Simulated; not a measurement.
Run report: KYSe$_{2}$, single-point calculation

- system: KYSe$_{2}$ (P4/mmm, 4 atoms in the cell)
- method: DFT, HSE06, plane waves, PAW, no spin polarisation (unnamed code)

The structure was built on a prototype by a generator; it need not be a known phase. The geometry comes from this level: r2SCAN. Figures and captions count atoms from 1; the log counts them from 0 in places.

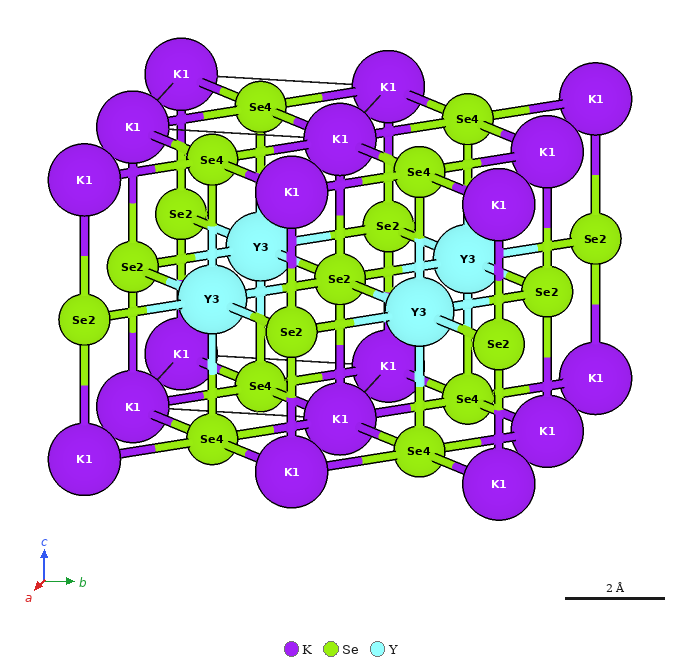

Fig. 1: The structure (ball-and-stick view of the cell of the calculation, repeated 2 × 2 × 1, seen slightly off an axis; atoms are numbered from 1 in the order of the input). An atom can appear more than once, as a periodic image. Near neighbours in the periodic cell (some may lie outside the picture): K has 6 Se at 2.93 to 3.05 Å; Se has 2 K at 2.93 Å and 4 Y at 3.05 Å; Y has 6 Se at 2.93 to 3.05 Å; Se has 4 K at 3.05 Å and 2 Y at 2.93 Å.

## Input file
```yaml
crystal:
  lattice:
    - [4.3197464662, 0.0, 0.0]
    - [0.0, 4.3197464662, 0.0]
    - [0.0, 0.0, 5.8682760692]
  atoms:
    - { symbol: K, position: [0.0, 0.0, 0.0] }
    - { symbol: Se, position: [0.0, 0.0, 0.5] }
    - { symbol: "Y", position: [0.5, 0.5, 0.5] }
    - { symbol: Se, position: [0.5, 0.5, 0.0] }
kpoints:
  mp_grid: { grid: [4, 4, 2] }
  band_path:
    path:
      - [0.0, 0.0, 0.0]
      - [0.0, 0.5, 0.0]
      - [0.5, 0.5, 0.0]
      - [0.0, 0.0, 0.5]
      - [0.0, 0.5, 0.5]
      - [0.5, 0.5, 0.5]
    npoints: 1
hamiltonian:
  xc: hse06
scf:
  occupations: { method: fixed }
  n_extra_bands: 5
output:
  forces: true
  stress: true
  eigenvalues: true
```

Command:
```bash
dft run input.yaml --threads 4 --pin off --max-ram 3686MiB --backend cpu --events-out ev --progress --plain --runs-dir out
```

## Output
```
Warning: output.stress: scf.convergence.dr2_threshold = 1e-7 eV (the SCF's general default) is looser than the 4e-10 eV advised for a printed stress (1e-10 eV for each atom of the cell: 4). What an SCF threshold leaves in a stress goes as its square root, and in the free energy as the threshold itself, and one threshold admits the most on a small cell: of the crystals measured, under no hybrid functional and no lock of the moments, on runs that ended without the residual-converged pass, on stresses that held no estimate of that error, the worst erred by over 100 MPa in a component at 1e-7 eV an atom and by under 5 at 1e-10. Set scf.convergence.dr2_threshold to 4e-10 eV or tighter. The threshold is an SCF's pass mark: one that does not reach it within its budget of iterations ends unconverged, or closes short of it on a stop that the run arms, and scf.convergence.dr2_threshold's page says what that costs each kind of run
Warning: output.stress: scf.exx.energy_threshold = 1e-6 eV is looser than the 4e-8 eV advised for a stress under a hybrid functional (1e-8 eV for each atom of the cell: 4). Every SCF of the exchange loop can meet its threshold on dr2 while the loop round them stops early: no threshold on dr2 bounds what that leaves in the stress. Set scf.exx.energy_threshold to 4e-8 eV or tighter. The threshold is the loop's pass mark: a loop that does not reach it within its budget of cycles ends unconverged, and scf.exx.energy_threshold's page has the law
scf.n_extra_bands = 5 over 26 filled bands (N_el = 52.0): the run solves 31 bands
Engine: dft, aarch64-unknown-linux-gnu
Pseudopotentials: kind: paw
Pseudopotential: K, paw, valence charge 9, recommended cutoff 420 eV (normal), K.paw
Pseudopotential: Se, paw, valence charge 16, recommended cutoff 420 eV (normal), Se.paw
Pseudopotential: Y, paw, valence charge 11, recommended cutoff 420 eV (normal), Y.paw
Functional definition: HSE06
  parameter a = 0.25
  parameter omega = 0.11/bohr
  exchange = pbe_x - a*pbe_x_sr(omega) + a*exact_x_sr(omega)
  correlation = pbe_c
davidson cushion auto → on  (no smearing: the cushion is to keep the highest requested band from converging to the state above it; pin scf.eigensolver.cushion to override)
Crystal: 4 atoms, lattice volume = 109.503 Å³
Basis set: ecut = 420 eV, 2123 PW (Γ), exchange–correlation on 60×60×80 points (8 copies of the dense FFT grid, shifted against one another)
Bands: 31, of which v1, the nominal top of the filled ones, is band 26 counted from 1 (25 counted from 0)
Symmetry: 16 space group operations
Space group: P4/mmm (ITA 123), of the structure as read, at distance tolerance 4.8e-5 Å
k-points: 12 of 32
Non-local potential: K, projectors of the file, l = 0: 3, l = 1: 2, l = 2: 2
Non-local potential: Se, projectors of the file, l = 0: 2, l = 1: 2, l = 2: 3, l = 3: 1
Non-local potential: Y, projectors of the file, l = 0: 3, l = 1: 2, l = 2: 2, l = 3: 1
PAW form: soft (Blöchl's): semilocal exchange-correlation on the pseudo side does not see the compensation charge
PAW frozen core: K, regenerated for the run's functional, and the local potential with it (the file was generated under x = pbe(κ = 0.804, μ = 0.2195149727645171), c = pbe(β = 0.06672455060314922))
PAW frozen core: Se, regenerated for the run's functional, and the local potential with it (the file was generated under x = pbe(κ = 0.804, μ = 0.2195149727645171), c = pbe(β = 0.06672455060314922))
PAW frozen core: Y, regenerated for the run's functional, and the local potential with it (the file was generated under x = pbe(κ = 0.804, μ = 0.2195149727645171), c = pbe(β = 0.06672455060314922))
PAW one-centre angular grid: K, 110 points (default); XC on 64 Gauss nodes
PAW one-centre angular grid: Se, 590 points (default); XC on 64 Gauss nodes
PAW one-centre angular grid: Y, 590 points (default); XC on 64 Gauss nodes
Initial density: superposition of atomic densities (neutral atoms: chi_scale 0, normalization atom), corrected by the library's trained network
Initial wavefunctions: pseudopotential atomic-orbital guess
Functional: x = pbe(κ = 0.804, μ = 0.2195149727645171), c = pbe(β = 0.06672455060314922), warm-up for x = pbe(κ = 0.804, μ = 0.2195149727645171) + 0.25 (exact − pbe) at short range (hse, ω = 0.20786987370883472 Å⁻¹), c = pbe(β = 0.06672455060314922); HSE06 as pw.x's `hse` composes it (authors' and Libxc's form: `xc: wpbeh`)
SCF iter   1: F=—  HF=-16330.305886 eV  |F-HF|=—  |Δ(HF+E_count)|=         —  Δρ=2.23e-3  dr2=1.73e-2  ethr=1.77e-3  ⟨swp⟩=6.4  Hψ=1462  notcnv=0
preconditioner: auto → none  [insulator: Δε(μ)=0.236 eV  Ē_g=9.312 eV  n_scr=28 (ndim 8)  ℏωp=16.6 eV  f_vac=0.006]
SCF iter   2: F=—  HF=-16330.303041 eV  |F-HF|=—  |Δ(HF+E_count)|=   2.84e-3  Δρ=1.62e-3  dr2=4.74e-3  ethr=3.33e-5  ⟨swp⟩=4.2  Hψ=1085  notcnv=0  defer=1
iter 3 solved again at ethr=5.78e-7 eV; its pass at ethr=9.12e-6 eV (dr2=3.01e-4 eV) is discarded
SCF iter   3: F=—  HF=-16330.302017 eV  |F-HF|=—  |Δ(HF+E_count)|=   1.02e-3  Δρ=5.88e-4  dr2=3.00e-4  ethr=5.78e-7  ⟨swp⟩=4.1  Hψ=1878  notcnv=0  defer=1
SCF iter   4: F=—  HF=-16330.302090 eV  |F-HF|=—  |Δ(HF+E_count)|=   7.24e-5  Δρ=1.65e-4  dr2=2.63e-5  ethr=5.77e-7  ⟨swp⟩=3.1  Hψ=923  notcnv=0  defer=1
SCF iter   5: F=—  HF=-16330.302099 eV  |F-HF|=—  |Δ(HF+E_count)|=   9.56e-6  Δρ=4.62e-5  dr2=3.03e-6  ethr=5.06e-8  ⟨swp⟩=3.6  Hψ=1020  notcnv=0
SCF iter   6: F=-16330.302099 eV  HF=-16330.302099 eV  |F-HF|=3.03e-8  |Δ(HF+E_count)|=   1.89e-7  Δρ=1.81e-5  dr2=2.90e-7  ethr=5.83e-9  ⟨swp⟩=3.8  Hψ=976  notcnv=0
SCF 1 stopped early in 6 iterations: F = -16330.302099 eV  dr2 = 2.90e-7
  greatest PAW one-centre occupation: 1.000 electrons in one spin orbital (limit 2), on the Se atom at site 3 (counted from 0), in its partial waves of l = 2
Initial density: handed on by an earlier stage of this run
Initial wavefunctions: those handed on with the density
Functional: x = pbe(κ = 0.804, μ = 0.2195149727645171) + 0.25 (exact − pbe) at short range (hse, ω = 0.20786987370883472 Å⁻¹), c = pbe(β = 0.06672455060314922); HSE06 as pw.x's `hse` composes it (authors' and Libxc's form: `xc: wpbeh`)
Exchange kernel: α = 0.2500, screened, ω = 0.2079 Å⁻¹, Wigner–Seitz truncation, v(0) = 1016.4728 eV·Å³, q-mesh 4×4×2, nearest image of the exchange supercell L = 11.74 Å, pair-density grid 20×20×25, without the augmentation charges, whose exchange is taken in its separable form by FFT convolution over the k-point mesh (sized by the pseudopotential files, 30×30×40 at the most), smooth part of the exact exchange by density-matrix convolution
Frozen-core exchange: fock
SCF iter   1: F=—  HF=-16337.146917 eV  |F-HF|=—  |Δ(HF+E_count)|=         —  Δρ=5.00e-3  dr2=9.23e-2  ethr=5.59e-9  ⟨swp⟩=10.5  Hψ=2569  notcnv=0
preconditioner: auto → none  [insulator: Δε(μ)=1.131 eV  Ē_g=10.974 eV  n_scr=28 (ndim 8)  ℏωp=16.6 eV  f_vac=0.004]
SCF iter   2: F=—  HF=-16337.111122 eV  |F-HF|=—  |Δ(HF+E_count)|=   3.58e-2  Δρ=3.05e-3  dr2=1.19e-2  ethr=5.59e-9  ⟨swp⟩=8.4  Hψ=2231  notcnv=0  defer=5
SCF iter   3: F=—  HF=-16337.119422 eV  |F-HF|=—  |Δ(HF+E_count)|=   8.30e-3  Δρ=1.48e-3  dr2=1.56e-3  ethr=5.59e-9  ⟨swp⟩=7.6  Hψ=1935  notcnv=0
SCF iter   4: F=—  HF=-16337.119004 eV  |F-HF|=—  |Δ(HF+E_count)|=   4.18e-4  Δρ=7.17e-4  dr2=3.73e-4  ethr=5.59e-9  ⟨swp⟩=5.4  Hψ=1496  notcnv=0
SCF iter   5: F=—  HF=-16337.118960 eV  |F-HF|=—  |Δ(HF+E_count)|=   4.38e-5  Δρ=6.49e-5  dr2=1.44e-4  ethr=5.59e-9  ⟨swp⟩=4.9  Hψ=1356  notcnv=0
SCF iter   6: F=—  HF=-16337.119754 eV  |F-HF|=—  |Δ(HF+E_count)|=   7.94e-4  Δρ=2.81e-4  dr2=2.18e-4  ethr=3.99e-9  ⟨swp⟩=5.3  Hψ=1527  notcnv=0
SCF iter   7: F=-16337.119682 eV  HF=-16337.119683 eV  |F-HF|=1.05e-6  |Δ(HF+E_count)|=   7.14e-5  Δρ=1.75e-5  dr2=2.80e-6  ethr=3.99e-9  ⟨swp⟩=5.0  Hψ=1426  notcnv=0
SCF 2 stopped early in 7 iterations: F = -16337.119682 eV  dr2 = 2.80e-6
hybrid outer 1: dexx = +1.384e-2 eV, tail = 8.63e-5 eV
Exchange kernel: α = 0.2500, screened, ω = 0.2079 Å⁻¹, Wigner–Seitz truncation, v(0) = 1016.4728 eV·Å³, q-mesh 4×4×2, nearest image of the exchange supercell L = 11.74 Å, pair-density grid 20×20×25, without the augmentation charges, whose exchange is taken in its separable form by FFT convolution over the k-point mesh (sized by the pseudopotential files, 30×30×40 at the most), smooth part of the exact exchange by density-matrix convolution
Frozen-core exchange: fock
SCF iter   1: F=—  HF=-16337.119996 eV  |F-HF|=—  |Δ(HF+E_count)|=         —  Δρ=4.90e-5  dr2=3.23e-6  ethr=8.30e-7  ⟨swp⟩=3.2  Hψ=848  notcnv=0
preconditioner: auto → none  [insulator: Δε(μ)=0.844 eV  Ē_g=10.718 eV  n_scr=28 (ndim 8)  ℏωp=16.6 eV  f_vac=0.007]
SCF iter   2: F=—  HF=-16337.119996 eV  |F-HF|=—  |Δ(HF+E_count)|=   4.29e-7  Δρ=1.58e-5  dr2=1.67e-7  ethr=5.90e-9  ⟨swp⟩=4.0  Hψ=1275  notcnv=0
SCF iter   3: F=—  HF=-16337.119996 eV  |F-HF|=—  |Δ(HF+E_count)|=   4.72e-7  Δρ=1.07e-5  dr2=9.59e-8  ethr=1.63e-10  ⟨swp⟩=4.6  Hψ=1188  notcnv=0  defer=1
SCF iter   4: F=-16337.119996 eV  HF=-16337.119996 eV  |F-HF|=1.09e-9  |Δ(HF+E_count)|=   9.50e-9  Δρ=4.69e-6  dr2=7.10e-9  ethr=1.55e-10  ⟨swp⟩=3.1  Hψ=921  notcnv=0
SCF 3 converged in 4 iterations: F = -16337.119996 eV  dr2 = 7.10e-9
  Residual-converged pass: ⟨swp⟩=2.8  Hψ=981  notcnv=0  max |occ|·‖R‖ = 2.4e-6 eV (tolerance 2.4e-6 eV)  dr2=7.04e-9  dr2_onsite=2.70e-9  max |Δocc| = 0.0e0
```

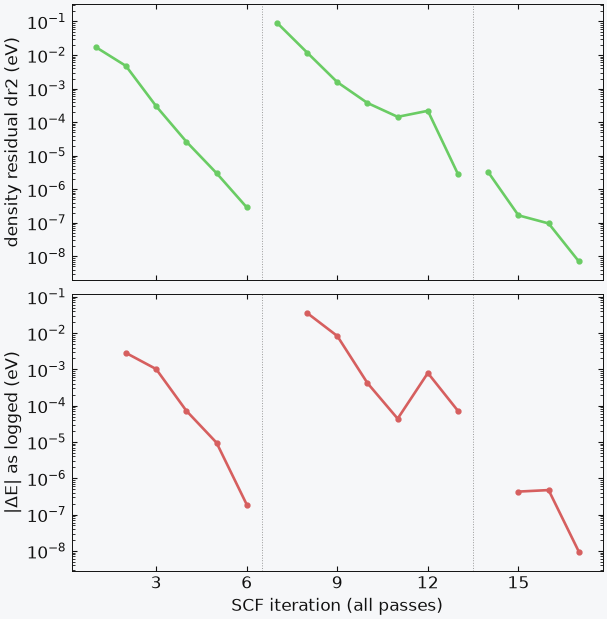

Fig. 2: Convergence of the self-consistent field: density residual dr2 and size of the energy change against the SCF iteration. The run starts with a semilocal functional; after that each stretch between dotted lines is one SCF of the hybrid functional between two exact rebuilds of the exchange operator by the outer loop. Early passes are stopped at a loose threshold. The passes take 6, 7 and 4 iterations.

```
hybrid outer 2: dexx = +7.060e-7 eV, tail = 3.53e-8 eV, Δε = 4.70e-3 eV (about 1.76e-4 eV left of the loop's levels)
the search or the solves at the SCF's close seem to have found levels that the self-consistency loop had missed (the run counts 1). By its estimate they hold under 1e-12 electrons; where the run keeps them, the occupations were computed again with them
NSCF: frozen V_eff on 6 k-points
hybrid SCF converged: 2 outer / 11 inner (+6 warm-up), last move |dexx| = 7.06e-7 eV, tail = 3.53e-8 eV
Stability not checked: this state was not tested for a lower state beside it, because the functional holds exact exchange (a hybrid, or Hartree-Fock), whose exchange loop this test does not read (fock_operator; see scf.lower_state_search)
Free energy (F): -16337.119996 eV
Frozen-core exchange: fock
Harris-Foulkes:  -16337.119996 eV  (|F-HF|=1.09e-9)
Internal energy: -16337.119996 eV  (E = F + TS)
E sigma→0 (E₀):  -16337.119996 eV
Fermi energy:    6.989439 eV
--- Per-component energies (eV) ---
  E_band       = -1098.848031
  E_kinetic    = 795.758003
  E_local      = -6198.226985  (includes V_loc(G=0)·N_el)
  E_nonlocal   = -1132.544969
  E_hartree    = 2886.426795
  E_xc         = -415.695713
  E_vxc        = -448.344398  (∫ρ·V_xc dr)
  E_exx        = -187.892304  (= α·E_x^exact, valence–valence)
  E_paw        = -7346.852112  (= ΣΔE_a)
  E_vpaw       = 487.444776  (= ΣTr[D̂ρ^β])
  E_aug_tail   = -0.001175  (compensation charges beyond the density's cutoff)
  E_ewald      = -4735.427855
  E_core_change = -2.663682  (= ΣΔE_core)
  E_smearing   = -0.000000  (= −TS)
  E_closure    = -0.000001  (closes the sum)
  Σ components = -16337.119996   (vs F -16337.119996, Δ=0.00e0)
--- Forces (eV/Å), atoms counted from 1 ---
  atom   1  K      0.00000000     0.00000000     0.00000000
  atom   2  Se     0.00000000    -0.00000000     0.00000000
  atom   3  Y      0.00000000     0.00000000     0.00000000
  atom   4  Se     0.00000000     0.00000000     0.00000000
  max |Σ_I F_I| component: 2.37e-29 eV/Å
--- Stress (GPa, compression-positive) ---
       -0.019226       0.000000       0.000000
        0.000000      -0.019226       0.000000
        0.000000       0.000000       0.490837
  P = ⅓ Tr σ = 0.1508 GPa (1.508 kbar)
--- Band table (eV; the first three rows and the last of 12) ---
  k-point 0: bands = ["-43.7511", "-43.7464", "-43.6786", "-43.6786", "-43.6611", "-42.4190", "-42.3997", "-42.3997", "-42.3652", "-42.3620", "-39.6777", "-23.7885", "-18.2663", "-18.2663", "-18.1564", "-6.7292", "-6.2515", "-6.0029", "-6.0029", "-5.3025", "4.3203", "4.9503", "4.9503", "6.4723", "6.9894", "6.9894", "7.8318", "9.6118", "9.6387", "9.8739", "9.8739"]
  k-point 1: bands = ["-43.7511", "-43.7464", "-43.6786", "-43.6786", "-43.6611", "-42.4189", "-42.3998", "-42.3998", "-42.3652", "-42.3620", "-39.6778", "-23.7882", "-18.2650", "-18.2650", "-18.1584", "-7.3346", "-6.0010", "-6.0010", "-5.3774", "-5.1674", "3.8808", "4.4823", "4.9528", "4.9528", "6.4773", "6.4773", "7.9244", "9.6356", "9.8024", "11.2045", "11.2045"]
  k-point 2: bands = ["-43.7511", "-43.7463", "-43.6786", "-43.6786", "-43.6611", "-42.4190", "-42.3997", "-42.3997", "-42.3652", "-42.3620", "-39.6768", "-23.7850", "-18.2986", "-18.2603", "-18.1536", "-6.5927", "-6.3717", "-6.2419", "-5.9830", "-4.8006", "3.5528", "4.3943", "4.5204", "5.8677", "6.0037", "6.6224", "9.0173", "10.0502", "10.1225", "10.8609", "11.1999"]
  k-point 11: bands = ["-43.7513", "-43.7463", "-43.6786", "-43.6786", "-43.6610", "-42.4188", "-42.3998", "-42.3998", "-42.3652", "-42.3619", "-39.6735", "-23.7744", "-18.3129", "-18.3129", "-18.1492", "-7.1371", "-6.1336", "-6.1336", "-5.2690", "-4.9631", "3.6490", "3.6490", "4.1617", "4.9181", "5.4541", "5.4541", "10.4930", "10.4930", "10.5828", "10.9543", "11.3903"]
```

## File bands.tsv
```
# k_distance	band_0	band_1	band_2	band_3	band_4	band_5	band_6	band_7	band_8	band_9	band_10	band_11	band_12	band_13	band_14	band_15	band_16	band_17	band_18	band_19	band_20	band_21	band_22	band_23	band_24	band_25	band_26	band_27	band_28	band_29	band_30
# fermi_ev = 6.989439
# lock_threshold_ev = 1e-6
# [0, 0, 0] at k_distance = 0.000000
# [0, 0.5, 0] at k_distance = 0.727263
# [0.5, 0.5, 0] at k_distance = 1.454526
# [0, 0, 0.5] at k_distance = 2.614020
# [0, 0.5, 0.5] at k_distance = 3.341283
# [0.5, 0.5, 0.5] at k_distance = 4.068546
# levels_relative_to = fermi_ev
# free_energy_ev = -16337.119996
# largest_residual_norms_ev = 4.804e-5 5.330e-5 9.184e-5 1.544e-4 6.567e-5 5.643e-5 1.096e-4 1.301e-4 1.246e-4 1.479e-4 6.838e-5 1.791e-4 1.936e-4 2.254e-4 2.104e-4 3.771e-4 4.236e-4 4.025e-4 3.766e-4 5.375e-4 7.619e-4 1.319e-3 1.126e-3 1.345e-3 8.287e-4 2.144e-3 8.608e-4 1.192e-3 1.132e-3 9.673e-4 1.017e-3
0.000000	-50.740574	-50.735811	-50.668053	-50.668053	-50.650563	-49.408464	-49.389177	-49.389177	-49.354659	-49.351450	-46.667156	-30.777984	-25.255759	-25.255759	-25.145863	-13.718631	-13.240924	-12.992295	-12.992295	-12.291951	-2.669130	-2.039149	-2.039149	-0.517142	0.000000	0.000000	0.842312	2.622360	2.649219	2.884475	2.884475
0.727263	-50.740572	-50.735751	-50.668055	-50.668051	-50.650500	-49.408453	-49.389179	-49.389177	-49.354642	-49.351418	-46.665318	-30.770929	-25.319921	-25.243741	-25.140241	-13.690698	-13.303629	-13.221703	-12.952290	-11.448263	-4.374841	-3.027339	-1.933445	-1.911139	-1.774371	-0.638297	3.262804	3.514334	3.716894	4.032806	5.431432
1.454526	-50.740707	-50.735696	-50.668059	-50.668059	-50.650481	-49.408444	-49.389175	-49.389175	-49.354643	-49.351380	-46.662862	-30.764277	-25.303763	-25.303763	-25.136237	-13.400190	-13.204085	-13.125125	-13.125125	-12.152541	-3.404539	-3.404539	-1.378070	-1.246286	-0.729293	-0.729293	1.560630	1.560630	3.530668	3.924765	4.320170
2.614020	-50.740575	-50.735811	-50.668058	-50.668058	-50.650537	-49.408299	-49.389200	-49.389200	-49.354653	-49.351445	-46.667284	-30.777612	-25.254441	-25.254441	-25.147831	-14.324020	-12.990457	-12.990457	-12.366860	-12.156866	-3.108641	-2.507157	-2.036590	-2.036590	-0.512136	-0.512136	0.934911	2.646112	2.812917	4.215038	4.215038
3.341283	-50.740569	-50.735745	-50.668056	-50.668050	-50.650463	-49.408282	-49.389201	-49.389188	-49.354632	-49.351406	-46.665400	-30.770353	-25.319369	-25.242307	-25.142973	-14.084380	-13.626694	-12.949184	-12.209190	-11.301377	-4.740747	-3.314797	-3.071356	-2.614577	-1.045974	-0.915988	3.776003	4.333245	4.375190	4.379460	5.323695
4.068546	-50.740707	-50.735694	-50.668062	-50.668062	-50.650451	-49.408281	-49.389198	-49.389198	-49.354639	-49.351370	-46.662963	-30.763811	-25.302315	-25.302315	-25.138684	-14.126526	-13.123039	-13.123039	-12.258437	-11.952562	-3.340473	-3.340473	-2.827778	-2.071319	-1.535318	-1.535318	3.503592	3.503592	3.593337	3.964867	4.400834
```

## Key numbers

| quantity | value |
| --- | --- |
| outcome | converged |
| space group (tolerance 0.01 Å) | P4/mmm (123) |
| electrons treated | 52 |
| free energy | −16337.1200 eV |
| Fermi energy | 6.989 eV |
| gap on the k-point mesh | 0.84 eV |
| pressure | 0.15 GPa |
| largest force (length of the vector) | under 0.001 eV/Å |
| hardware | 4 threads of Arm Neoverse V2, 24 GiB of memory available, shared host |
| wall time | 28 s (CPU time 1.7 min) |
| peak memory | 1.5 GiB |

## Remarks

Warnings of the run: the exchange loop's threshold is looser than advised for the stress; the SCF threshold is looser than advised for the printed stress.
